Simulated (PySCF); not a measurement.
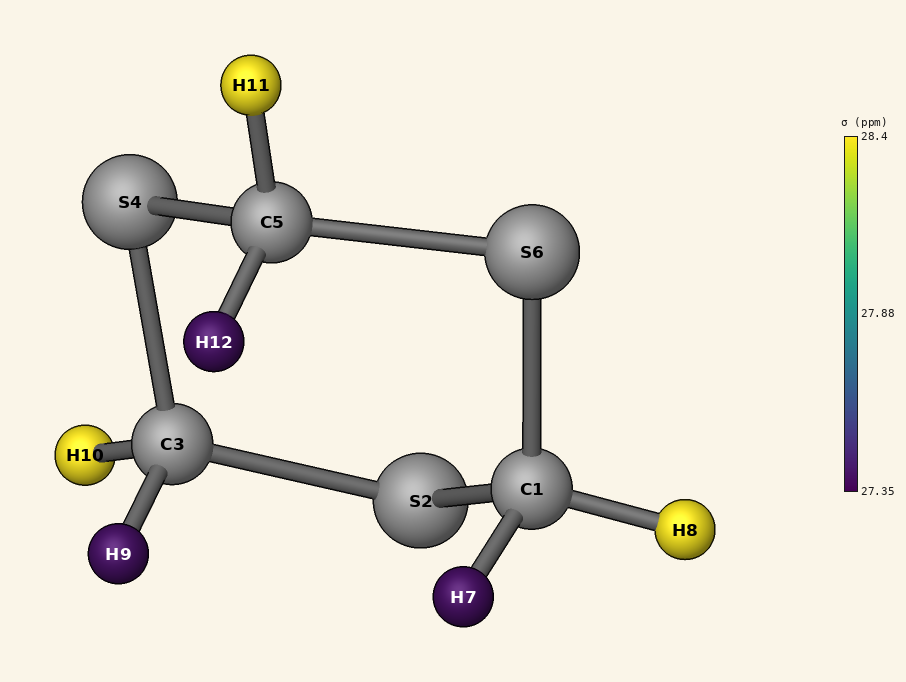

Atoms are coloured by their isotropic NMR shieldings (H only, the others grey). Computed geometry: PBE0-D3(BJ)/def2-TZVP optimisation. No frequency run is at hand to confirm it as a minimum. Method: GIAO WP04/pcSseg-2 NMR shielding, non-relativistic, IEF-PCM chloroform (PySCF 2.14.0).

List the isotropic NMR shieldings of the H atoms.

```json
{"atom": "H7", "σ (ppm)": "27.40"}
{"atom": "H8", "σ (ppm)": "28.39"}
{"atom": "H9", "σ (ppm)": "27.40"}
{"atom": "H10", "σ (ppm)": "28.39"}
{"atom": "H11", "σ (ppm)": "28.39"}
{"atom": "H12", "σ (ppm)": "27.40"}
```

Run time: the WP04/pcSseg-2 NMR shielding run behind this (12 atoms in its input) took 37 s on one thread of AMD EPYC 9R14, with a peak memory of 1.4 GiB. The host was shared, so the time is rough.
